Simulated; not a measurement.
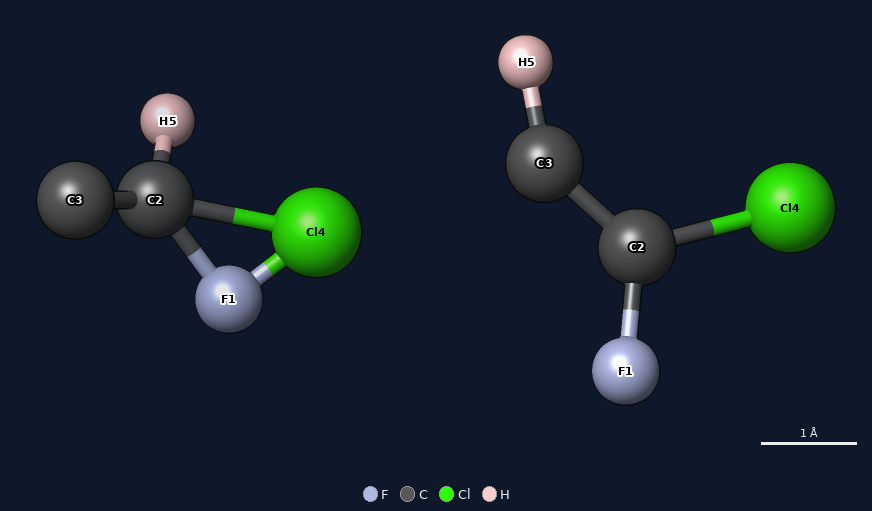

Two geometries of C$_{2}$HClF (multiplicity 2), drawn at one scale. One is the start of a relaxation, the other its converged end. A ball-and-stick model, seen at a tilt.

All numbers below come from UKS PBE-D4/def2-SVP. Set-up: force threshold 0.03 eV/Å; at most 250 steps.

Q: Which of the two is the end point?

A: The right one is the relaxed one. The largest move after the best rigid fit is that of H5, 1.21 Å. By element the largest moves are H 1.21 Å, C 1.06 Å, F 1.00 Å, Cl 0.52 Å. Some distances before and after: F1–Cl4 1.162 → 2.567 Å, Cl4–H5 1.988 → 3.219 Å, C2–H5 1.087 → 2.273 Å, C3–H5 2.126 → 1.091 Å. New bonds form, among them: C3–H5 (2.13 → 1.09 Å). Bonds break, among them: C2–H5 (1.09 → 2.27 Å), F1–Cl4 (1.16 → 2.57 Å). Among the angles between lasting bonds that change: F1–C2–Cl4 41.0° → 112.0°, C3–C2–Cl4 139.7° → 123.1°, F1–C2–C3 121.8° → 124.8°. Over 42 accepted moves (45 points after the start) the energy falls by 520.5 kcal/mol. Largest force component: 52 eV/Å at the start, 0.0083 eV/Å at the end. The line search rejected the trial steps at points 10, 17, 39 of the run, counted from 0.

Timing: a run of the calculation behind this (5 atoms in its input) took 2 min (wall time) on 2 threads of Intel Xeon Platinum 8259CL. The command was `dft run in.yaml --threads 2 --pin off --events-out ev --progress --plain --max-ram 4352MiB`. The host was shared with other jobs. The program was a development build.
